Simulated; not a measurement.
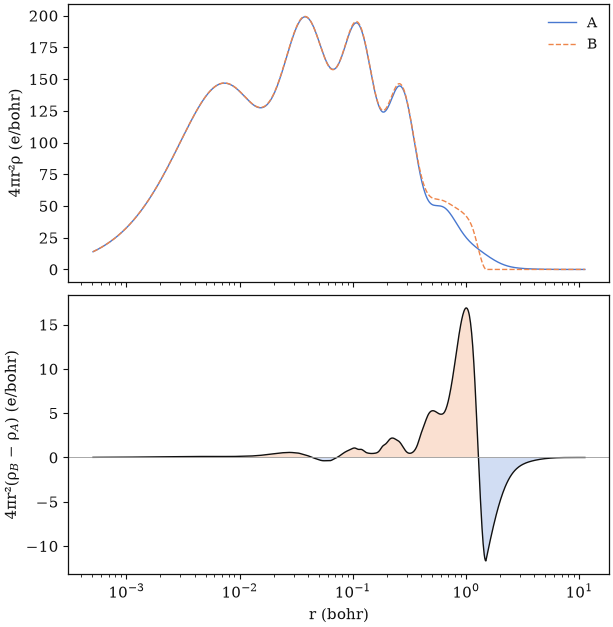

Es⁺ (Z = 99, 98 electrons) in [Rn] 5f11 7s1 (high spin) was computed in two surroundings: the hard spherical wall at 1.5 bohr; the hard spherical wall at 15 bohr. All numbers are computed, not measured: scalar-relativistic Kohn-Sham, PBE, spin-polarised, spherical densities, finite nucleus (the in-house radial solver).

The plot shows both radial densities and the radial density of run B less that of run A; on the logarithmic r axis, areas aren't charges.

> Assign A and B and describe the change of the density.

A is the hard spherical wall at 15 bohr; B is the hard spherical wall at 1.5 bohr. B holds 8.8 electrons more than A where the difference is positive (most at r = 1.0 bohr) and 8.8 electrons fewer where it is negative (most at r = 1.5 bohr), with no net change. The tighter surroundings push the outer density inwards. The energy of B less that of A is 1967 eV.

Run times: of two timed runs behind this, the shorter needed 0.32 s of wall time and the longer 0.4 s, on one thread (processor not recorded).
